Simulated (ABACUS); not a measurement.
Hf₂Pd₂Se₂Br₂O₃: geometry relaxation (part 1 of 4)

The run: geometry relaxation of Hf₂Pd₂Se₂Br₂O₃ (11 atoms in the cell). Method and program: Kohn-Sham DFT of a periodic cell, PBE, PseudoDojo NC SR 0.5 PBE stringent (ABACUS 3.10.1).

The structure was built on a prototype by a generator; it need not be a known phase. The run did not end well.

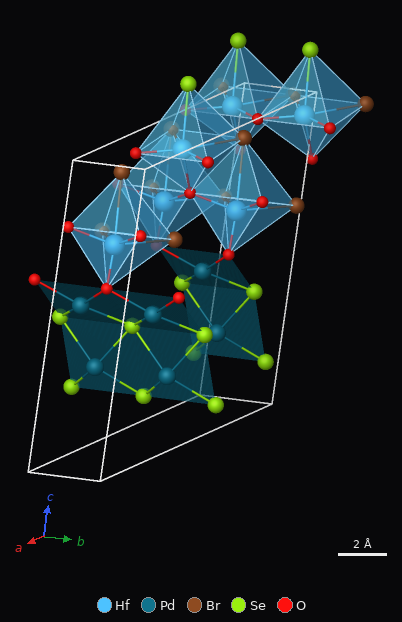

Fig. 1: The starting structure (polyhedral view of the cell 2 times as large as that of the calculation, set on its symmetry axes, seen slightly off an axis; polyhedra are completed across the faces of the cell). An atom can appear more than once, as a periodic image.

## The input
```python
"""ABACUS run from a structure file: ASE reads it, the script writes STRU, KPT and INPUT."""
import re
import subprocess
from ase.io import read
from ase.units import Bohr

atoms = read("Hf2Pd2Se2Br2O3.xyz")
atoms = atoms[(-atoms.numbers).argsort(kind="stable")]  # ABACUS lists atoms element by element
pseudo = {'Hf': 'Hf.upf', 'Pd': 'Pd.upf', 'Br': 'Br.upf', 'Se': 'Se.upf', 'O': 'O.upf'}
orbital = {}
magmoms = None
kmesh = [5, 5, 1]
params = {
    'suffix': 'Hf2Pd2Se2Br2O3',
    'calculation': 'cell-relax',
    'basis_type': 'pw',
    'pseudo_dir': './',
    'symmetry': 1,
    'dft_functional': 'pbe',
    'ecutwfc': 132,
    'pseudo_rcut': 7,
    'nspin': 1,
    'nbands': 113,
    'ks_solver': 'dav',
    'smearing_method': 'fd',
    'smearing_sigma': 0.00367493,
    'scf_thr': 1e-08,
    'scf_nmax': 100,
    'mixing_type': 'broyden',
    'mixing_beta': 0.7,
    'cal_force': 1,
    'cal_stress': 1,
    'relax_nmax': 60,
    'force_thr_ev': 0.005,
    'relax_method': 'cg',
    'out_stru': 1,
    'stress_thr': 0.5,
    'press1': 50,
    'press2': 50,
    'press3': 50,
    'kpar': 8,
}

symbols = atoms.get_chemical_symbols()
elements = list(dict.fromkeys(symbols))
lines = ["ATOMIC_SPECIES"] + [f"{e} {atoms.get_masses()[symbols.index(e)]:.4f} {pseudo[e]}" for e in elements]
if orbital:
    lines += ["", "NUMERICAL_ORBITAL"] + [orbital[e] for e in elements]
lines += ["", "LATTICE_CONSTANT", f"{1 / Bohr:.10f}", "", "LATTICE_VECTORS"]
lines += [" ".join(f"{x:.10f}" for x in v) for v in atoms.cell]
lines += ["", "ATOMIC_POSITIONS", "Direct"]
for e in elements:
    lines += ["", e, "0.0", str(symbols.count(e))]
    for i, p in enumerate(atoms.get_scaled_positions(wrap=False)):
        if symbols[i] == e:
            mag = "" if magmoms is None else " mag " + " ".join(str(x) for x in (magmoms[i] if isinstance(magmoms[i], list) else [magmoms[i]]))
            lines.append(" ".join(f"{x:.10f}" for x in p) + " 1 1 1" + mag)
open("STRU", "w").write("\n".join(lines) + "\n")
open("KPT", "w").write("K_POINTS\n0\nGamma\n%d %d %d 0 0 0\n" % tuple(kmesh))
open("INPUT", "w").write("INPUT_PARAMETERS\n" + "".join(f"{k:<20s}{v}\n" for k, v in params.items()))

done = subprocess.run(['mpirun', '-np', '8', 'abacus'])
if done.returncode:
    raise SystemExit(done.returncode)
log = open("OUT.Hf2Pd2Se2Br2O3/running_cell-relax.log").read()
print("final energy (eV):", re.findall(r"FINAL_ETOT_IS (\S+)", log))
```

## File Hf2Pd2Se2Br2O3.xyz
```
11
Lattice="7.5866600000 -1.7097100000 -1.1757600000 7.5866600000 1.7097100000 -1.1757600000 -2.0244600000 0.0000000000 13.0515500000" Properties=species:S:1:pos:R:3 pbc="T T T"
Hf    14.2165288424      0.0000000000     -1.4206283808
Hf     8.6261760682      0.0000000000      2.2690837439
Pd     1.6873131496      0.0000000000      6.2301995580
Pd     3.3945426030      0.0000000000      8.9390035113
Se    12.2826516588      0.0000000000      8.8683198466
Se    10.7951747212      0.0000000000      5.8168222368
Br     8.8068879220      0.0000000000     -0.7891188440
Br     3.1532156182      0.0000000000      3.1608316097
O      8.2057795090      0.0000000000      4.0943455133
O      5.7020957236      0.0000000000      0.0464191602
O      0.0206599834      0.0000000000      2.8206420907
```

## File INPUT
```
INPUT_PARAMETERS
suffix              Hf2Pd2Se2Br2O3
calculation         cell-relax
basis_type          pw
pseudo_dir          ./
symmetry            1
dft_functional      pbe
ecutwfc             132
pseudo_rcut         7
nspin               1
nbands              113
ks_solver           dav
smearing_method     fd
smearing_sigma      0.00367493
scf_thr             1e-08
scf_nmax            100
mixing_type         broyden
mixing_beta         0.7
cal_force           1
cal_stress          1
relax_nmax          60
force_thr_ev        0.005
relax_method        cg
out_stru            1
stress_thr          0.5
press1              50
press2              50
press3              50
kpar                8
```

## File STRU
```
ATOMIC_SPECIES
Hf 178.4900 Hf.upf
Pd 106.4200 Pd.upf
Br 79.9040 Br.upf
Se 78.9710 Se.upf
O 15.9990 O.upf

LATTICE_CONSTANT
1.8897261258

LATTICE_VECTORS
7.5866600000 -1.7097100000 -1.1757600000
7.5866600000 1.7097100000 -1.1757600000
-2.0244600000 0.0000000000 13.0515500000

ATOMIC_POSITIONS
Direct

Hf
0.0
2
0.9451400000 0.9451400000 0.0614400000 1 1 1
0.6062800000 0.6062800000 0.2830900000 1 1 1

Pd
0.0
2
0.1792000000 0.1792000000 0.5096400000 1 1 1
0.3228600000 0.3228600000 0.7430700000 1 1 1

Br
0.0
2
0.5864500000 0.5864500000 0.0452000000 1 1 1
0.2460400000 0.2460400000 0.2865100000 1 1 1

Se
0.0
2
0.9223200000 0.9223200000 0.8456600000 1 1 1
0.7899100000 0.7899100000 0.5880000000 1 1 1

O
0.0
3
0.5970100000 0.5970100000 0.4212700000 1 1 1
0.3855400000 0.3855400000 0.0730200000 1 1 1
0.0309400000 0.0309400000 0.2216900000 1 1 1
```

## File KPT
```
K_POINTS
0
Gamma
5 5 1 0 0 0
```

Machine: 8 threads of Intel Xeon (Sapphire Rapids), 32 GiB of memory available, shared host.

Launched with:
```bash
OMP_NUM_THREADS=1 python run_abacus.py > log
```

## Output
```
ABACUS v3.10.1

               Atomic-orbital Based Ab-initio Computation at UStc

 ------------------------------------------------------------------------------------

 READING GENERAL INFORMATION
                           global_out_dir = OUT.Hf2Pd2Se2Br2O3/
                           global_in_card = INPUT
                               pseudo_dir = ./
                              orbital_dir =
                                    DSIZE = 8
                                    GSIZE = 1

 READING UNITCELL INFORMATION
                                    ntype = 5
                  lattice constant (Bohr) = 1.88973
              lattice constant (Angstrom) = 1

 READING ATOM TYPE 1
                               atom label = Hf
                      L=0, number of zeta = 1
                      L=1, number of zeta = 1
                      L=2, number of zeta = 1
             number of atom for this type = 2

 READING ATOM TYPE 2
                               atom label = Pd
                      L=0, number of zeta = 1
                      L=1, number of zeta = 1
                      L=2, number of zeta = 1
             number of atom for this type = 2

 READING ATOM TYPE 3
                               atom label = Br
                      L=0, number of zeta = 1
                      L=1, number of zeta = 1
                      L=2, number of zeta = 1
             number of atom for this type = 2

 READING ATOM TYPE 4
                               atom label = Se
                      L=0, number of zeta = 1
                      L=1, number of zeta = 1
                      L=2, number of zeta = 1
             number of atom for this type = 2

 READING ATOM TYPE 5
                               atom label = O
                      L=0, number of zeta = 1
                      L=1, number of zeta = 1
                      L=2, number of zeta = 1
             number of atom for this type = 3

                        TOTAL ATOM NUMBER = 11
DIRECT COORDINATES
    atom                   x                   y                   z     mag                  vx                  vy                  vz
taud_Hf1            0.9451400000        0.9451400000        0.0614400000  0.0000        0.0000000000        0.0000000000        0.0000000000
taud_Hf2            0.6062800000        0.6062800000        0.2830900000  0.0000        0.0000000000        0.0000000000        0.0000000000
taud_Pd1            0.1792000000        0.1792000000        0.5096400000  0.0000        0.0000000000        0.0000000000        0.0000000000
taud_Pd2            0.3228600000        0.3228600000        0.7430700000  0.0000        0.0000000000        0.0000000000        0.0000000000
taud_Br1            0.5864500000        0.5864500000        0.0452000000  0.0000        0.0000000000        0.0000000000        0.0000000000
taud_Br2            0.2460400000        0.2460400000        0.2865100000  0.0000        0.0000000000        0.0000000000        0.0000000000
taud_Se1            0.9223200000        0.9223200000        0.8456600000  0.0000        0.0000000000        0.0000000000        0.0000000000
taud_Se2            0.7899100000        0.7899100000        0.5880000000  0.0000        0.0000000000        0.0000000000        0.0000000000
taud_O1            0.5970100000        0.5970100000        0.4212700000  0.0000        0.0000000000        0.0000000000        0.0000000000
taud_O2            0.3855400000        0.3855400000        0.0730200000  0.0000        0.0000000000        0.0000000000        0.0000000000
taud_O3            0.0309400000        0.0309400000        0.2216900000  0.0000        0.0000000000        0.0000000000        0.0000000000

                          Volume (Bohr^3) = 2229.95
                             Volume (A^3) = 330.443

 Lattice vectors: (Cartesian coordinate: in unit of a_0)
             +7.58666            -1.70971            -1.17576
             +7.58666            +1.70971            -1.17576
             -2.02446                  +0            +13.0516
 Reciprocal vectors: (Cartesian coordinate: in unit of 2 pi/a_0)
           +0.0675285           -0.292447          +0.0104745
           +0.0675285           +0.292447          +0.0104745
           +0.0121667                  -0          +0.0785065
 The esolver type has been set to : ksdft_pw

                PAO radial cut off (Bohr) = 7

 Read in pseudopotential file is Hf.upf
                     pseudopotential type = NC
          exchange-correlation functional = PBE
                 nonlocal core correction = 1
                        valence electrons = 26
                                     lmax = 3
                           number of zeta = 5
                     number of projectors = 8
                           L of projector = 0
                           L of projector = 0
                           L of projector = 1
                           L of projector = 1
                           L of projector = 2
                           L of projector = 2
                           L of projector = 3
                           L of projector = 3
                PAO radial cut off (Bohr) = 7

 Read in pseudopotential file is Pd.upf
                     pseudopotential type = NC
          exchange-correlation functional = PBE
                 nonlocal core correction = 1
                        valence electrons = 18
                                     lmax = 2
                           number of zeta = 3
                     number of projectors = 6
                           L of projector = 0
                           L of projector = 0
                           L of projector = 1
                           L of projector = 1
                           L of projector = 2
                           L of projector = 2
                PAO radial cut off (Bohr) = 7

 Read in pseudopotential file is Br.upf
                     pseudopotential type = NC
          exchange-correlation functional = PBE
                 nonlocal core correction = 1
                        valence electrons = 17
                                     lmax = 2
                           number of zeta = 3
                     number of projectors = 6
                           L of projector = 0
                           L of projector = 0
                           L of projector = 1
                           L of projector = 1
                           L of projector = 2
                           L of projector = 2
                PAO radial cut off (Bohr) = 7

 Read in pseudopotential file is Se.upf
                     pseudopotential type = NC
          exchange-correlation functional = PBE
                 nonlocal core correction = 1
                        valence electrons = 24
                                     lmax = 2
                           number of zeta = 5
                     number of projectors = 6
                           L of projector = 0
                           L of projector = 0
                           L of projector = 1
                           L of projector = 1
                           L of projector = 2
                           L of projector = 2
                PAO radial cut off (Bohr) = 7

 Read in pseudopotential file is O.upf
                     pseudopotential type = NC
          exchange-correlation functional = PBE
                 nonlocal core correction = 1
                        valence electrons = 6
                                     lmax = 2
                           number of zeta = 2
                     number of projectors = 5
                           L of projector = 0
                           L of projector = 0
                           L of projector = 1
                           L of projector = 1
                           L of projector = 2
     initial pseudo atomic orbital number = 108

 SETUP THE ELECTRONS NUMBER
            electron number of element Hf = 26
      total electron number of element Hf = 52
            electron number of element Pd = 18
      total electron number of element Pd = 36
            electron number of element Br = 17
      total electron number of element Br = 34
            electron number of element Se = 24
      total electron number of element Se = 48
             electron number of element O = 6
       total electron number of element O = 18
            AUTOSET number of electrons:  = 188
                           occupied bands = 94
                                   NBANDS = 113
                                   NLOCAL = 99

%%%%%%%%%%%%%%%%%%%%%%%%%%%%%%%%%%%%%%%%%%%%%%%%%%%%%%%%%%%%%%%%%%%%%%%%%%%%%%%%%%%%%%%%%%%%%%%%%%%%%%%%%%
 Warning: the number of valence electrons in pseudopotential > 4 for Hf: [Xe] 4f14 5d2 6s2
 Warning: the number of valence electrons in pseudopotential > 10 for Pd: [Kr] 4d10
 Warning: the number of valence electrons in pseudopotential > 7 for Br: [Ar] 3d10 4s2 4p5
 Warning: the number of valence electrons in pseudopotential > 6 for Se: [Ar] 3d10 4s2 4p4
 Pseudopotentials with additional electrons can yield (more) accurate outcomes, but may be less efficient.
 If you're confident that your chosen pseudopotential is appropriate, you can safely ignore this warning.
%%%%%%%%%%%%%%%%%%%%%%%%%%%%%%%%%%%%%%%%%%%%%%%%%%%%%%%%%%%%%%%%%%%%%%%%%%%%%%%%%%%%%%%%%%%%%%%%%%%%%%%%%%

 SETUP THE PLANE WAVE BASIS
 energy cutoff for charge/potential (unit:Ry) = 528
            fft grid for charge/potential = [ 120, 120, 192 ]
                        fft grid division = [ 1, 1, 1 ]
        big fft grid for charge/potential = [ 120, 120, 192 ]
                                     nbxx = 2764800
                                     nrxx = 2764800

 SETUP PLANE WAVES FOR CHARGE/POTENTIAL
                    number of plane waves = 457045
                         number of sticks = 3945

 PARALLEL PW FOR CHARGE/POTENTIAL
     PROC   COLUMNS(POT)             PW
        1           3945         457045
 --------------- sum -------------------
        1           3945         457045
                            number of |g| = 117890
                                  max |g| = 47.7605
                                  min |g| = 0

----------- Double Check Mixing Parameters Begin ------------
mixing_type: broyden
mixing_beta: 0.7
mixing_gg0: 1
mixing_gg0_min: 0.1
mixing_ndim: 8
----------- Double Check Mixing Parameters End ------------

 LATTICE VECTORS: (CARTESIAN COORDINATE: IN UNIT OF A0)
             +7.58666            -1.70971            -1.17576
             +7.58666            +1.70971            -1.17576
             -2.02446                  +0            +13.0516
                       right hand lattice = 1
                                   NORM_A = 7.8653
                                   NORM_B = 7.8653
                                   NORM_C = 13.2076
                           ALPHA (DEGREE) = 107.192
                           BETA  (DEGREE) = 107.192
                           GAMMA (DEGREE) = 25.1097

 The lattice vectors have been changed (STRU_SIMPLE.cif)

(for optimal symmetric configuration:)
                             BRAVAIS TYPE = 13
                     BRAVAIS LATTICE NAME = 13. Monoclinic A (base-center)
                                    ibrav = 13
                                    IBRAV = 13
                                  BRAVAIS = BASE CENTERED MONOLINIC CELL
                       LATTICE CONSTANT A = 15.3545
                                B/A RATIO = 0.222699
                                C/A RATIO = 1.10407
                                COS(BETA) = -0.66982
Original cell was already a primitive cell.
                        ROTATION MATRICES = 4
              PURE POINT GROUP OPERATIONS = 2
                   SPACE GROUP OPERATIONS = 2
                                       C2 = 0
                                       C3 = 0
                                       C4 = 0
                                       C6 = 0
                                       S1 = 1
                                       S3 = 0
                                       S4 = 0
                                       S6 = 0
                              POINT GROUP = C_1h
                                       C2 = 0
                                       C3 = 0
                                       C4 = 0
                                       C6 = 0
                                       S1 = 1
                                       S3 = 0
                                       S4 = 0
                                       S6 = 0
               POINT GROUP IN SPACE GROUP = C_1h

 SETUP K-POINTS
                                    nspin = 1
                   Input type of k points = Monkhorst-Pack(Gamma)
                                   nkstot = 25
                       right hand lattice = 1
(for reciprocal lattice: )
                             BRAVAIS TYPE = 13
                     BRAVAIS LATTICE NAME = 13. Monoclinic A (base-center)
                                    ibrav = 13
                       right hand lattice = 1
(for k-lattice: )
                             BRAVAIS TYPE = 13
                     BRAVAIS LATTICE NAME = 13. Monoclinic A (base-center)
                                    ibrav = 13
                       right hand lattice = 1
                        ROTATION MATRICES = 4
                               nkstot_ibz = 9
K-POINTS REDUCTION ACCORDING TO SYMMETRY
     IBZ    DIRECT_X    DIRECT_Y    DIRECT_Z  WEIGHT  ibz2bz
       1  0.00000000  0.00000000  0.00000000  0.0400       0
       2  0.20000000  0.00000000  0.00000000  0.1600       1
       3  0.40000000  0.00000000  0.00000000  0.1600       2
       4  0.20000000  0.20000000  0.00000000  0.0800       6
       5  0.40000000  0.20000000  0.00000000  0.1600       7
       6 -0.20000000  0.40000000  0.00000000  0.1600       8
       7 -0.20000000  0.20000000  0.00000000  0.0800       9
       8  0.40000000  0.40000000  0.00000000  0.0800      12
       9 -0.40000000  0.40000000  0.00000000  0.0800      13
```

Time and hardware: the PBE cell relaxation behind this (11 atoms in its input) was stopped at its time limit after 38 min of wall time on 8 MPI ranks of Intel Xeon Platinum 8488C (Sapphire Rapids). The machine was shared with other jobs, which can slow a run.
